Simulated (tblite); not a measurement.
# Run report: CH$_{10}$AsNSi$_{2}$, saddle-point search

- system: CH$_{10}$AsNSi$_{2}$, SMILES C[AsH][Si@@H](N)[SiH3]
- method: GFN2-xTB saddle search (eigenvector following) and harmonic vibrations, gas phase (tblite 0.8.0)

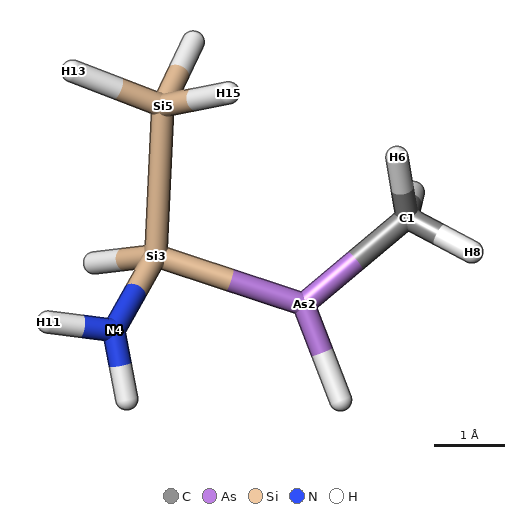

**Figure 1.** The starting structure (stick view, seen at a tilt; atoms are numbered from 1 in the order of the input).

### The input
```
{"job": {"xc": "GFN2-xTB", "basis": "xTB", "kind": "saddle"}, "charge": 0, "multiplicity": 1}
C      2.484039     0.593291    -0.462520
As     1.327754    -0.591428     0.589134
Si    -0.853212    -0.886974     0.104112
N     -1.592879    -0.954062     1.671136
Si    -1.555086     0.995330    -1.027447
H      1.919578     1.488569    -0.723786
H      2.852852     0.143985    -1.387768
H      3.339112     0.882638     0.145993
H      2.158964    -1.250386     1.613660
H     -1.188096    -2.146865    -0.634966
H     -2.592702    -1.052703     1.738118
H     -1.152319    -1.544950     2.359246
H     -3.009371     1.058809    -1.191256
H     -0.990084     1.004229    -2.381658
H     -1.148549     2.260518    -0.411997
```

The first line tells a small driver script what to run in tblite; the rest is the geometry in Å.

Run on 1 CPU thread, shared host.

Launched with:
```bash
OMP_NUM_THREADS=1 python <driver script> task.json out
```

### What the program printed
```
step      E/eV     max force
  0    -433.08645   1.0924
  1    -433.05352   0.2336
  2    -433.05302   0.1020
  3    -433.05182   0.1159
  4    -433.05188   0.1569
  5    -433.05335   0.0310
  6    -433.05362   0.0851
  7    -433.05363   0.0205
  8    -433.05391   0.0325
  9    -433.05399   0.0734
 10    -433.05406   0.0064
 11    -433.05418   0.0104
 12    -433.05429   0.0280
 13    -433.05423   0.0067
 14    -433.05430   0.0094
 15    -433.05438   0.0108
 16    -433.05447   0.0079
 17    -433.05459   0.0157
 18    -433.05472   0.0274
 19    -433.05484   0.0242
 20    -433.05499   0.0501
 21    -433.05494   0.0142
 22    -433.05507   0.0157
 23    -433.05521   0.0173
 24    -433.05535   0.0195
 25    -433.05549   0.0181
 26    -433.05567   0.0168
 27    -433.05587   0.0371
 28    -433.05577   0.0110
 29    -433.05590   0.0153
 30    -433.05603   0.0220
 31    -433.05617   0.0139
 32    -433.05632   0.0322
 33    -433.05625   0.0087
 34    -433.05634   0.0117
 35    -433.05643   0.0125
 36    -433.05652   0.0094
 37    -433.05663   0.0197
 38    -433.05671   0.0233
 39    -433.05680   0.0207
 40    -433.05685   0.0422
 41    -433.05701   0.0099
 42    -433.05705   0.0355
 43    -433.05706   0.0086
 44    -433.05710   0.0194
 45    -433.05715   0.0156
 46    -433.05720   0.0149
 47    -433.05722   0.0085
 48    -433.05723   0.0233
 49    -433.05713   0.0319
 50    -433.05655   0.1270
 51    -433.05726   0.0086
 52    -433.05727   0.0125
 53    -433.05728   0.0083
 54    -433.05728   0.0020
lowest wavenumbers (cm-1): -880.4 27.7 31.1 60.8 77.4 115.0
```

### Trajectory as extended XYZ (Å, eV, eV/Å), 12 frames, from step=0 to step=54
```
15
Properties=species:S:1:pos:R:3:forces:R:3 step=0 energy=-433.08645
C     2.4840    0.5933   -0.4625    0.0760  -0.2270  -0.1930
As    1.3278   -0.5914    0.5891   -0.2490   0.8060   0.6940
Si   -0.8532   -0.8870    0.1041    0.0700  -0.2550  -0.1880
N    -1.5929   -0.9541    1.6711   -0.0040  -0.0020   0.0030
Si   -1.5551    0.9953   -1.0274    0.0060  -0.0110   0.0080
H     1.9196    1.4886   -0.7238   -0.0160  -0.0020   0.0040
H     2.8529    0.1440   -1.3878    0.0060  -0.0130  -0.0110
H     3.3391    0.8826    0.1460    0.0110   0.0170   0.0010
H     2.1590   -1.2504    1.6137    0.0960  -0.3300  -0.3000
H    -1.1881   -2.1469   -0.6350   -0.0010   0.0140   0.0010
H    -2.5927   -1.0527    1.7381    0.0010  -0.0060  -0.0090
H    -1.1523   -1.5450    2.3592   -0.0040   0.0020  -0.0020
H    -3.0094    1.0588   -1.1913   -0.0100   0.0010  -0.0010
H    -0.9901    1.0042   -2.3817    0.0110  -0.0060  -0.0120
H    -1.1485    2.2605   -0.4120    0.0070   0.0150   0.0080
15
Properties=species:S:1:pos:R:3:forces:R:3 step=4 energy=-433.05188
C     2.4354    0.6166   -0.4670    0.0440   0.0830   0.0300
As    1.3715   -0.7140    0.5144    0.0010   0.0300  -0.0370
Si   -0.8460   -0.8856    0.1560    0.0300  -0.0020   0.0220
N    -1.6187   -0.9098    1.7101   -0.0310  -0.0170   0.0200
Si   -1.5013    0.9835   -1.0239    0.0090  -0.0200   0.0330
H     1.7747    1.4483   -0.7322    0.0940  -0.1050   0.0140
H     2.8697    0.2133   -1.3878   -0.0460   0.0460   0.0780
H     3.2451    1.0034    0.1592   -0.1160  -0.0600  -0.0870
H     2.2598   -1.4153    1.4553   -0.0130   0.0090  -0.0160
H    -1.1788   -2.1537   -0.5595    0.0060   0.0020   0.0010
H    -2.6252   -0.9477    1.7591    0.0440  -0.0020  -0.0020
H    -1.2276   -1.5234    2.4090   -0.0140   0.0170  -0.0190
H    -2.9374    1.0046   -1.3013   -0.0420  -0.0010  -0.0080
H    -0.8296    1.0253   -2.3250    0.0230  -0.0040  -0.0410
H    -1.1917    2.2546   -0.3664    0.0100   0.0240   0.0140
15
Properties=species:S:1:pos:R:3:forces:R:3 step=9 energy=-433.05399
C     2.4226    0.6514   -0.4405    0.0110   0.0340  -0.0230
As    1.3668   -0.7129    0.4971    0.0030   0.0010  -0.0010
Si   -0.8500   -0.8991    0.1629   -0.0010  -0.0010   0.0020
N    -1.6267   -0.8969    1.7156   -0.0060  -0.0020   0.0000
Si   -1.4901    0.9529   -1.0507    0.0010  -0.0030   0.0020
H     1.8259    1.5614   -0.5407    0.0430  -0.0590   0.0080
H     2.7221    0.3297   -1.4425   -0.0140   0.0250   0.0570
H     3.3202    0.8839    0.1338   -0.0400  -0.0070  -0.0360
H     2.2671   -1.4446    1.4014   -0.0040   0.0050  -0.0040
H    -1.1755   -2.1804   -0.5297    0.0010   0.0010   0.0010
H    -2.6327   -0.9254    1.7646    0.0080   0.0000  -0.0010
H    -1.2409   -1.5002    2.4255   -0.0010   0.0020  -0.0020
H    -2.9316    0.9978   -1.3078   -0.0030  -0.0010  -0.0010
H    -0.8335    0.9494   -2.3626    0.0010   0.0000  -0.0020
H    -1.1438    2.2331   -0.4265    0.0010   0.0020   0.0010
15
Properties=species:S:1:pos:R:3:forces:R:3 step=14 energy=-433.05430
C     2.4209    0.6553   -0.4364    0.0020   0.0040  -0.0030
As    1.3676   -0.7161    0.4931    0.0010   0.0000   0.0000
Si   -0.8500   -0.9011    0.1638    0.0000   0.0000   0.0000
N    -1.6264   -0.8921    1.7165   -0.0010   0.0000   0.0000
Si   -1.4888    0.9483   -1.0541    0.0000   0.0000   0.0000
H     1.8313    1.5698   -0.5149    0.0060  -0.0070   0.0020
H     2.7053    0.3480   -1.4455   -0.0030   0.0040   0.0070
H     3.3264    0.8724    0.1286   -0.0050  -0.0020  -0.0050
H     2.2709   -1.4551    1.3878   -0.0010   0.0010  -0.0010
H    -1.1761   -2.1845   -0.5238    0.0000   0.0000   0.0000
H    -2.6324   -0.9141    1.7663    0.0010   0.0000   0.0000
H    -1.2437   -1.4954    2.4281    0.0000   0.0000   0.0000
H    -2.9299    0.9904   -1.3147    0.0000   0.0000   0.0000
H    -0.8288    0.9443   -2.3644    0.0010   0.0000   0.0000
H    -1.1462    2.2299   -0.4303    0.0000   0.0000   0.0000
15
Properties=species:S:1:pos:R:3:forces:R:3 step=19 energy=-433.05484
C     2.4104    0.6667   -0.4293    0.0060   0.0120  -0.0070
As    1.3682   -0.7190    0.4913    0.0010   0.0010   0.0000
Si   -0.8498   -0.9074    0.1682    0.0000   0.0000   0.0000
N    -1.6293   -0.8828    1.7194   -0.0010   0.0000   0.0000
Si   -1.4800    0.9355   -1.0636    0.0000   0.0000   0.0000
H     1.8594    1.6089   -0.4211    0.0150  -0.0190   0.0010
H     2.6170    0.4047   -1.4701   -0.0050   0.0080   0.0210
H     3.3587    0.8129    0.0869   -0.0160  -0.0020  -0.0130
H     2.2814   -1.4660    1.3689   -0.0010   0.0010   0.0000
H    -1.1744   -2.1965   -0.5082    0.0000   0.0000   0.0000
H    -2.6356   -0.8928    1.7682    0.0010   0.0000   0.0000
H    -1.2541   -1.4850    2.4359    0.0000   0.0000   0.0000
H    -2.9172    0.9685   -1.3460    0.0000   0.0000   0.0000
H    -0.7999    0.9323   -2.3636    0.0000   0.0000   0.0000
H    -1.1546    2.2201   -0.4370    0.0000   0.0000   0.0000
15
Properties=species:S:1:pos:R:3:forces:R:3 step=24 energy=-433.05535
C     2.4072    0.6692   -0.4289    0.0080   0.0080  -0.0030
As    1.3668   -0.7108    0.5020    0.0010   0.0000   0.0000
Si   -0.8487   -0.9082    0.1693    0.0000   0.0000   0.0000
N    -1.6335   -0.8846    1.7178    0.0000   0.0000   0.0000
Si   -1.4776    0.9321   -1.0672    0.0000   0.0000   0.0000
H     1.8948    1.6310   -0.3687    0.0100  -0.0120  -0.0010
H     2.5527    0.4292   -1.4849   -0.0040   0.0060   0.0150
H     3.3844    0.7648    0.0431   -0.0160  -0.0020  -0.0110
H     2.2802   -1.4476    1.3878    0.0000   0.0010   0.0010
H    -1.1672   -2.1987   -0.5077    0.0000   0.0000   0.0000
H    -2.6398   -0.9003    1.7628    0.0000   0.0000   0.0000
H    -1.2577   -1.4842    2.4362    0.0000   0.0000   0.0000
H    -2.9135    0.9623   -1.3568    0.0000   0.0000   0.0000
H    -0.7911    0.9278   -2.3639    0.0000   0.0000   0.0000
H    -1.1570    2.2180   -0.4409    0.0000   0.0000   0.0000
15
Properties=species:S:1:pos:R:3:forces:R:3 step=29 energy=-433.05590
C     2.4070    0.6664   -0.4334    0.0080   0.0060  -0.0020
As    1.3641   -0.6949    0.5213    0.0010   0.0000   0.0000
Si   -0.8472   -0.9057    0.1696    0.0000   0.0000   0.0000
N    -1.6388   -0.8921    1.7147   -0.0010   0.0000   0.0000
Si   -1.4778    0.9336   -1.0676    0.0000   0.0000   0.0000
H     1.9424    1.6488   -0.3305    0.0070  -0.0100  -0.0010
H     2.4865    0.4405   -1.4993   -0.0030   0.0050   0.0110
H     3.4107    0.7096   -0.0123   -0.0130  -0.0010  -0.0080
H     2.2727   -1.4095    1.4296    0.0000   0.0010   0.0000
H    -1.1562   -2.1958   -0.5139    0.0000   0.0000   0.0000
H    -2.6450   -0.9237    1.7538    0.0010   0.0000   0.0000
H    -1.2583   -1.4879    2.4337    0.0000   0.0000   0.0000
H    -2.9117    0.9578   -1.3682    0.0000   0.0000   0.0000
H    -0.7817    0.9328   -2.3593    0.0000   0.0000   0.0000
H    -1.1667    2.2201   -0.4380    0.0000   0.0000   0.0000
15
Properties=species:S:1:pos:R:3:forces:R:3 step=34 energy=-433.05634
C     2.4050    0.6718   -0.4286    0.0050   0.0050  -0.0020
As    1.3631   -0.6848    0.5337    0.0000   0.0000   0.0000
Si   -0.8450   -0.9070    0.1693    0.0000   0.0000   0.0000
N    -1.6443   -0.8965    1.7103    0.0000   0.0000   0.0000
Si   -1.4757    0.9292   -1.0726    0.0000   0.0000   0.0000
H     1.9829    1.6675   -0.2797    0.0060  -0.0080  -0.0010
H     2.4261    0.4715   -1.5021   -0.0010   0.0040   0.0090
H     3.4281    0.6672   -0.0549   -0.0100   0.0000  -0.0060
H     2.2709   -1.3902    1.4498    0.0000   0.0000   0.0000
H    -1.1447   -2.1988   -0.5156    0.0000   0.0000   0.0000
H    -2.6504   -0.9345    1.7440    0.0000   0.0000   0.0000
H    -1.2640   -1.4899    2.4314    0.0000   0.0000   0.0000
H    -2.9130    0.9658   -1.3550    0.0010   0.0000   0.0000
H    -0.7963    0.9119   -2.3732    0.0000   0.0000   0.0000
H    -1.1427    2.2168   -0.4566    0.0000   0.0000   0.0000
15
Properties=species:S:1:pos:R:3:forces:R:3 step=39 energy=-433.05680
C     2.4018    0.6815   -0.4192    0.0100   0.0080  -0.0050
As    1.3624   -0.6739    0.5472    0.0000   0.0000   0.0000
Si   -0.8419   -0.9098    0.1694    0.0000   0.0000   0.0000
N    -1.6513   -0.8995    1.7052    0.0000   0.0000   0.0000
Si   -1.4719    0.9208   -1.0811    0.0000   0.0030  -0.0020
H     2.0426    1.6899   -0.2027    0.0080  -0.0160  -0.0040
H     2.3401    0.5260   -1.4986    0.0010   0.0050   0.0180
H     3.4465    0.6110   -0.1179   -0.0190   0.0020  -0.0080
H     2.2710   -1.3733    1.4671    0.0000   0.0000   0.0000
H    -1.1303   -2.2049   -0.5141    0.0000   0.0000   0.0000
H    -2.6575   -0.9421    1.7322    0.0000   0.0000   0.0000
H    -1.2731   -1.4896    2.4300    0.0000   0.0000   0.0000
H    -2.9132    0.9728   -1.3408    0.0030   0.0000   0.0000
H    -0.8139    0.8810   -2.3924   -0.0020   0.0000   0.0030
H    -1.1115    2.2102   -0.4843   -0.0010  -0.0030  -0.0020
15
Properties=species:S:1:pos:R:3:forces:R:3 step=44 energy=-433.05710
C     2.3995    0.6906   -0.4099    0.0090   0.0070  -0.0060
As    1.3631   -0.6706    0.5515    0.0000   0.0010   0.0000
Si   -0.8402   -0.9127    0.1717    0.0000   0.0000   0.0000
N    -1.6549   -0.8937    1.7046    0.0000   0.0000   0.0000
Si   -1.4689    0.9106   -1.0898    0.0000   0.0000   0.0000
H     2.1034    1.7026   -0.1249    0.0060  -0.0150  -0.0050
H     2.2592    0.5892   -1.4881    0.0030   0.0040   0.0170
H     3.4574    0.5599   -0.1842   -0.0180   0.0040  -0.0060
H     2.2752   -1.3764    1.4632    0.0000   0.0000   0.0000
H    -1.1235   -2.2125   -0.5043    0.0000   0.0000   0.0000
H    -2.6613   -0.9329    1.7290    0.0000   0.0000   0.0000
H    -1.2806   -1.4809    2.4339    0.0000   0.0000   0.0000
H    -2.9085    0.9557   -1.3588    0.0000   0.0000   0.0000
H    -0.8035    0.8675   -2.3972    0.0000   0.0000   0.0000
H    -1.1165    2.2036   -0.4968    0.0000   0.0000   0.0000
15
Properties=species:S:1:pos:R:3:forces:R:3 step=49 energy=-433.05713
C     2.3977    0.7097   -0.3873   -0.0090  -0.0040   0.0030
As    1.3640   -0.6599    0.5655   -0.0010   0.0000   0.0000
Si   -0.8345   -0.9188    0.1687    0.0000   0.0000   0.0000
N    -1.6641   -0.8977    1.6937    0.0000   0.0000   0.0000
Si   -1.4642    0.8951   -1.1056   -0.0060   0.0230  -0.0170
H     2.1824    1.7163   -0.0241   -0.0030   0.0100   0.0050
H     2.1642    0.6790   -1.4524   -0.0030  -0.0020  -0.0100
H     3.4608    0.5135   -0.2600    0.0160  -0.0040   0.0020
H     2.2766   -1.3662    1.4765    0.0000   0.0000   0.0000
H    -1.1021   -2.2239   -0.5029    0.0000   0.0000   0.0000
H    -2.6706   -0.9386    1.7090    0.0010   0.0000   0.0000
H    -1.2952   -1.4811    2.4288    0.0000   0.0000   0.0000
H    -2.9149    0.9896   -1.2996    0.0290   0.0000   0.0020
H    -0.8708    0.7952   -2.4460   -0.0130   0.0040   0.0280
H    -1.0293    2.1878   -0.5644   -0.0110  -0.0270  -0.0130
15
Properties=species:S:1:pos:R:3:forces:R:3 step=54 energy=-433.05728
C     2.3999    0.7076   -0.3884    0.0000   0.0010  -0.0010
As    1.3638   -0.6569    0.5688    0.0000   0.0000   0.0000
Si   -0.8343   -0.9172    0.1704    0.0000   0.0000   0.0000
N    -1.6642   -0.8943    1.6952    0.0000   0.0000   0.0000
Si   -1.4657    0.8940   -1.1068    0.0000   0.0000   0.0000
H     2.2191    1.7128   -0.0019    0.0000  -0.0010   0.0000
H     2.1309    0.6996   -1.4459    0.0000   0.0000   0.0020
H     3.4625    0.4859   -0.2995   -0.0010   0.0000   0.0000
H     2.2748   -1.3617    1.4826    0.0000   0.0000   0.0000
H    -1.1013   -2.2236   -0.4992    0.0000   0.0000   0.0000
H    -2.6706   -0.9374    1.7104    0.0000   0.0000   0.0000
H    -1.2942   -1.4755    2.4314    0.0000   0.0000   0.0000
H    -2.9118    0.9659   -1.3317    0.0000   0.0000   0.0000
H    -0.8440    0.8112   -2.4337    0.0000   0.0000   0.0000
H    -1.0649    2.1896   -0.5515    0.0000   0.0000   0.0000
```

### Key numbers

| quantity | value |
| --- | --- |
| outcome | converged |
| total energy | −433.0573 eV |
| point group | C1 |
| wall time | 11 s |
| peak memory | 0.2 GiB |

Hardware used: one thread of Arm Neoverse V2. The machine was shared with other jobs.
